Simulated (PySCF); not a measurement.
**C8H10: a tour of settings**

Aim: see how C8H10 (`C#CC#CC(C)(C)C`) answers to the choice of functional, basis, grid and SCF options, and what happens with inputs that are wrong on purpose.

Programs: PySCF 2.14.0, with density-fitted response routines of our own. Each step states its level of theory. These are calculated values for one molecule, in the gas phase or a continuum, unless marked as measured. Atoms are numbered from 0 throughout.

## 1. The molecule as given

18 atoms, charge 0, multiplicity 1; geometry from: GFN2-xTB.

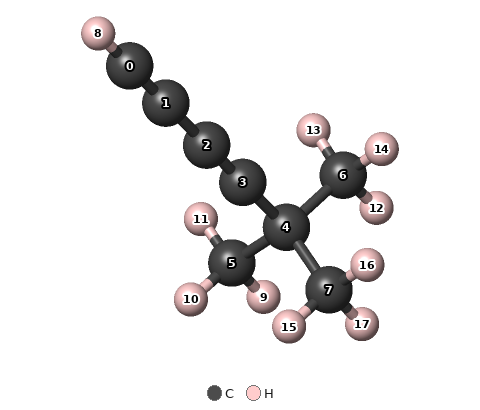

The starting geometry (carbon dark grey, hydrogen pink), atoms numbered.

## 2. Indirect couplings: KT2/pcseg-1

What the job is given:

```
{"job": {"kind": "j", "xc": "KT2", "basis": "pcseg-1", "scf": {"conv": 1e-06, "level_shift": 0.2}}, "charge": 0, "multiplicity": 1}
C      1.783288     4.033596     0.983426
C      1.308565     2.960510     0.712505
C      0.772514     1.749310     0.406635
C      0.297405     0.673487     0.136387
C     -0.275264    -0.621102    -0.190907
C      0.377933    -1.691726     0.692778
C     -1.786667    -0.575860     0.068832
C     -0.004676    -0.924088    -1.670402
H      2.196355     4.967511     1.219262
H     -0.038992    -2.670062     0.462315
H      1.452446    -1.722448     0.523916
H      0.202067    -1.477302     1.744966
H     -2.235033    -1.538052    -0.170449
H     -1.987364    -0.348447     1.113831
H     -2.256729     0.189788    -0.545081
H      1.065583    -0.944947    -1.865832
H     -0.454099    -0.162339    -2.304310
H     -0.426092    -1.891509    -1.936195
```

Level: KT2/pcseg-1 indirect spin-spin coupling, non-relativistic, gas phase.

Run with:

```console
$ OMP_NUM_THREADS=1 python probes_run.py task.json out
```

This one command runs all jobs of the session in turn.

Standard output:

```text
final grid: 143384 points
cycle   1  E = -316.2053773311  dE =  7.992e-01  |g| = 3.639e-01  |ddm| = 4.941e+00
cycle   2  E = -316.2319472286  dE = -2.657e-02  |g| = 2.408e-01  |ddm| = 8.819e-01
cycle   3  E = -316.2459826571  dE = -1.404e-02  |g| = 4.325e-02  |ddm| = 2.382e-01
cycle   4  E = -316.2463528397  dE = -3.702e-04  |g| = 2.575e-02  |ddm| = 1.039e-01
cycle   5  E = -316.2464980525  dE = -1.452e-04  |g| = 7.200e-03  |ddm| = 3.675e-02
cycle   6  E = -316.2465112711  dE = -1.322e-05  |g| = 1.538e-03  |ddm| = 9.759e-03
cycle   7  E = -316.2465118076  dE = -5.365e-07  |g| = 6.163e-04  |ddm| = 3.092e-03
level shift removed, Fock matrix diagonalised once more
converged SCF energy = -316.2465118076

Indirect spin-spin couplings (Hz)
  i      j    bonds     total        FC       PSO       DSO        SD
  0 C    1 C    1    173.310   169.625     3.588     0.098         -
  0 C    2 C    2     10.926    11.773    -0.697    -0.150         -
  0 C    3 C    3     17.777    10.820     7.060    -0.104         -
  0 C    4 C    4     -1.185    -1.464     0.327    -0.048         -
  0 C    5 C    5      1.609     1.659    -0.013    -0.036         -
  0 C    6 C    5      1.610     1.659    -0.013    -0.036         -
  0 C    7 C    5      1.611     1.660    -0.013    -0.036         -
  0 C    8 H    1    239.230   240.628    -1.849     0.450         -
  0 C    9 H    6      0.569     0.604     0.159    -0.195         -
  0 C   10 H    6     -0.180    -0.159     0.083    -0.103         -
  0 C   11 H    6     -0.179    -0.159     0.083    -0.103         -
  0 C   12 H    6      0.571     0.606     0.159    -0.195         -
  0 C   13 H    6     -0.179    -0.159     0.083    -0.103         -
  0 C   14 H    6     -0.179    -0.159     0.083    -0.103         -
  0 C   15 H    6     -0.179    -0.159     0.083    -0.103         -
  0 C   16 H    6     -0.179    -0.159     0.083    -0.103         -
  0 C   17 H    6      0.572     0.608     0.159    -0.195         -
  1 C    2 C    1    153.481   156.110    -2.866     0.238         -
  1 C    3 C    2      7.930     8.492    -0.446    -0.117         -
  1 C    4 C    3      2.633     2.625     0.051    -0.042         -
  1 C    5 C    4     -2.121    -2.116     0.022    -0.027         -
  1 C    6 C    4     -2.123    -2.118     0.022    -0.027         -
  1 C    7 C    4     -2.124    -2.119     0.022    -0.027         -
  1 C    8 H    2     35.452    32.666     3.997    -1.211         -
  1 C    9 H    5     -0.699    -0.628     0.141    -0.212         -
  1 C   10 H    5      0.189     0.210     0.023    -0.045         -
  1 C   11 H    5      0.189     0.210     0.023    -0.045         -
  1 C   12 H    5     -0.704    -0.633     0.141    -0.212         -
  1 C   13 H    5      0.188     0.210     0.023    -0.045         -
  1 C   14 H    5      0.189     0.210     0.023    -0.045         -
  1 C   15 H    5      0.188     0.210     0.023    -0.045         -
  1 C   16 H    5      0.188     0.210     0.023    -0.045         -
  1 C   17 H    5     -0.706    -0.635     0.141    -0.212         -
  2 C    3 C    1    174.014   170.682     3.142     0.190         -
  2 C    4 C    2      7.824     8.136    -0.230    -0.082         -
  2 C    5 C    3      2.853     2.918    -0.024    -0.042         -
  2 C    6 C    3      2.848     2.915    -0.025    -0.041         -
  2 C    7 C    3      2.847     2.914    -0.025    -0.041         -
  2 C    8 H    3      8.126     8.565     0.059    -0.498         -
  2 C    9 H    4      1.731     1.796     0.291    -0.356         -
  2 C   10 H    4     -0.347    -0.314     0.026    -0.059         -
  2 C   11 H    4     -0.346    -0.313     0.026    -0.059         -
  2 C   12 H    4      1.726     1.792     0.291    -0.356         -
  2 C   13 H    4     -0.346    -0.313     0.025    -0.058         -
  2 C   14 H    4     -0.347    -0.314     0.025    -0.058         -
  2 C   15 H    4     -0.346    -0.313     0.025    -0.058         -
  2 C   16 H    4     -0.347    -0.314     0.024    -0.058         -
  2 C   17 H    4      1.726     1.792     0.290    -0.356         -
  3 C    4 C    1     71.169    72.863    -2.001     0.307         -
  3 C    5 C    2     -2.791    -2.776    -0.062     0.046         -
  3 C    6 C    2     -2.801    -2.786    -0.062     0.046         -
  3 C    7 C    2     -2.805    -2.790    -0.061     0.046         -
  3 C    8 H    4     -2.376    -4.260     2.213    -0.329         -
  3 C    9 H    3      9.015     9.132     0.270    -0.387         -
  3 C   10 H    3      1.985     1.906    -0.079     0.158         -
  3 C   11 H    3      1.991     1.913    -0.080     0.158         -
  3 C   12 H    3      9.011     9.128     0.270    -0.387         -
  3 C   13 H    3      1.994     1.915    -0.079     0.158         -
  3 C   14 H    3      1.986     1.907    -0.079     0.158         -
  3 C   15 H    3      1.995     1.915    -0.079     0.159         -
  3 C   16 H    3      1.987     1.908    -0.079     0.158         -
  3 C   17 H    3      9.010     9.127     0.270    -0.387         -
  4 C    5 C    1     37.667    37.662    -0.245     0.250         -
  4 C    6 C    1     37.664    37.660    -0.245     0.250         -
  4 C    7 C    1     37.660    37.656    -0.245     0.250         -
  4 C    8 H    5      1.009     1.006     0.178    -0.174         -
  4 C    9 H    2     -1.475    -1.600     0.116     0.009         -
  4 C   10 H    2     -2.424    -2.497     0.077    -0.004         -
  4 C   11 H    2     -2.425    -2.497     0.077    -0.004         -
  4 C   12 H    2     -1.472    -1.596     0.116     0.009         -
  4 C   13 H    2     -2.426    -2.499     0.076    -0.004         -
  4 C   14 H    2     -2.420    -2.493     0.077    -0.004         -
  4 C   15 H    2     -2.425    -2.497     0.076    -0.004         -
  4 C   16 H    2     -2.421    -2.493     0.077    -0.004         -
  4 C   17 H    2     -1.470    -1.595     0.116     0.009         -
  5 C    6 C    2     -0.051     0.098    -0.160     0.011         -
  5 C    7 C    2     -0.052     0.097    -0.160     0.011         -
  5 C    8 H    6     -1.116    -1.044     0.069    -0.141         -
  5 C    9 H    1    131.148   129.702     0.710     0.736         -
  5 C   10 H    1    133.618   132.249     0.639     0.730         -
  5 C   11 H    1    133.606   132.236     0.639     0.730         -
  5 C   12 H    3      1.863     1.841    -0.005     0.027         -
  5 C   13 H    3      1.725     1.702    -0.011     0.034         -
  5 C   14 H    3      8.290     8.452     0.284    -0.446         -
  5 C   15 H    3      1.725     1.702    -0.011     0.034         -
  5 C   16 H    3      8.288     8.450     0.283    -0.446         -
  5 C   17 H    3      1.860     1.838    -0.005     0.027         -
  6 C    7 C    2     -0.054     0.095    -0.160     0.011         -
  6 C    8 H    6     -1.117    -1.045     0.069    -0.141         -
  6 C    9 H    3      1.865     1.843    -0.005     0.027         -
  6 C   10 H    3      8.291     8.453     0.284    -0.446         -
  6 C   11 H    3      1.723     1.700    -0.011     0.034         -
  6 C   12 H    1    131.161   129.716     0.710     0.736         -
  6 C   13 H    1    133.592   132.223     0.640     0.730         -
  6 C   14 H    1    133.613   132.244     0.639     0.730         -
  6 C   15 H    3      8.286     8.448     0.283    -0.446         -
  6 C   16 H    3      1.726     1.703    -0.011     0.034         -
  6 C   17 H    3      1.854     1.832    -0.004     0.026         -
  7 C    8 H    6     -1.117    -1.045     0.069    -0.141         -
  7 C    9 H    3      1.858     1.836    -0.004     0.027         -
  7 C   10 H    3      1.728     1.705    -0.011     0.034         -
  7 C   11 H    3      8.291     8.453     0.284    -0.446         -
  7 C   12 H    3      1.855     1.833    -0.004     0.026         -
  7 C   13 H    3      8.288     8.450     0.283    -0.446         -
  7 C   14 H    3      1.726     1.703    -0.011     0.034         -
  7 C   15 H    1    133.592   132.223     0.640     0.730         -
  7 C   16 H    1    133.607   132.237     0.639     0.730         -
  7 C   17 H    1    131.168   129.723     0.709     0.736         -
  8 H    9 H    7     -0.638    -0.385     0.432    -0.685         -
  8 H   12 H    7     -0.639    -0.387     0.432    -0.685         -
  8 H   17 H    7     -0.640    -0.387     0.432    -0.685         -
  9 H   10 H    2    -12.134   -11.645     1.928    -2.417         -
  9 H   11 H    2    -12.140   -11.651     1.928    -2.417         -
  9 H   12 H    4     -0.169    -0.607    -0.913     1.351         -
  9 H   13 H    4     -0.532    -0.383     0.357    -0.506         -
  9 H   14 H    4     -0.832    -0.353     1.073    -1.552         -
  9 H   15 H    4     -0.531    -0.381     0.358    -0.508         -
  9 H   16 H    4     -0.833    -0.354     1.073    -1.552         -
  9 H   17 H    4     -0.169    -0.607    -0.911     1.349         -
 10 H   11 H    2    -12.767   -12.305     1.917    -2.378         -
 10 H   12 H    4     -0.833    -0.354     1.074    -1.553         -
 10 H   13 H    4     -0.861    -0.388     1.057    -1.530         -
 10 H   14 H    4      3.149     3.702     1.307    -1.860         -
 10 H   16 H    4     -0.858    -0.385     1.057    -1.530         -
 10 H   17 H    4     -0.530    -0.381     0.356    -0.505         -
 11 H   12 H    4     -0.532    -0.382     0.357    -0.506         -
 11 H   14 H    4     -0.861    -0.388     1.057    -1.530         -
 11 H   15 H    4     -0.860    -0.387     1.057    -1.530         -
 11 H   16 H    4      3.148     3.701     1.306    -1.860         -
 11 H   17 H    4     -0.833    -0.354     1.074    -1.553         -
 12 H   13 H    2    -12.148   -11.659     1.928    -2.417         -
 12 H   14 H    2    -12.139   -11.649     1.928    -2.418         -
 12 H   15 H    4     -0.836    -0.357     1.074    -1.553         -
 12 H   16 H    4     -0.532    -0.382     0.357    -0.507         -
 12 H   17 H    4     -0.171    -0.609    -0.909     1.346         -
 13 H   14 H    2    -12.779   -12.318     1.916    -2.377         -
 13 H   15 H    4      3.141     3.694     1.306    -1.859         -
 13 H   16 H    4     -0.861    -0.388     1.057    -1.530         -
 13 H   17 H    4     -0.837    -0.358     1.074    -1.553         -
 14 H   15 H    4     -0.861    -0.388     1.057    -1.530         -
 14 H   17 H    4     -0.532    -0.382     0.357    -0.507         -
 15 H   16 H    2    -12.780   -12.320     1.916    -2.376         -
 15 H   17 H    2    -12.144   -11.654     1.927    -2.417         -
 16 H   17 H    2    -12.136   -11.647     1.928    -2.417         -
```

It took 25 s on 1 thread of Arm Neoverse V1, shared host.

This basis has no tight s functions, so the Fermi-contact terms are rough.

Beyond four bonds or across contacts, the largest of 1 Hz or more: C0–C7 1.6 Hz, C0–C6 1.6 Hz, C0–C5 1.6 Hz, C7–H8 -1.1 Hz.

Couplings of 1 Hz or more over one to four bonds, nine at most for each number, with means over like pairs (isotopes 13C, 1H):

```
  pair  bonds  J (Hz)  Fermi contact (Hz)
 C0–H8      1   239.2               240.6
 C2–C3      1   174.0               170.7
 C0–C1      1   173.3               169.6
 C1–C2      1   153.5               156.1
 C5–H9      1   132.8               131.4
 C3–C4      1    71.2                72.9
 C4–C5      1    37.7                37.7
 C1–H8      2    35.5                32.7
H9–H10      2   -12.4               -11.9
 C0–C2      2    10.9                11.8
 C1–C3      2     7.9                 8.5
 C2–C4      2     7.8                 8.1
 C3–C5      2    -2.8                -2.8
 C4–H9      2    -2.1                -2.2
 C0–C3      3    17.8                10.8
 C2–H8      3     8.1                 8.6
 C3–H9      3     4.3                 4.3
C5–H12      3     4.0                 4.0
 C2–C5      3     2.8                 2.9
 C1–C4      3     2.6                 2.6
 C3–H8      4    -2.4                -4.3
 C1–C5      4    -2.1                -2.1
 C0–C4      4    -1.2                -1.5
```

Means hide unlike values in this fixed geometry: C3–H9 from 2.0 to 9.0 Hz; C5–H12 from 1.7 to 8.3 Hz. They hold only if the pairs exchange fast.

The spin-dipole term was not solved, so all couplings lack that part.

(Continued in part 2 of 2.)
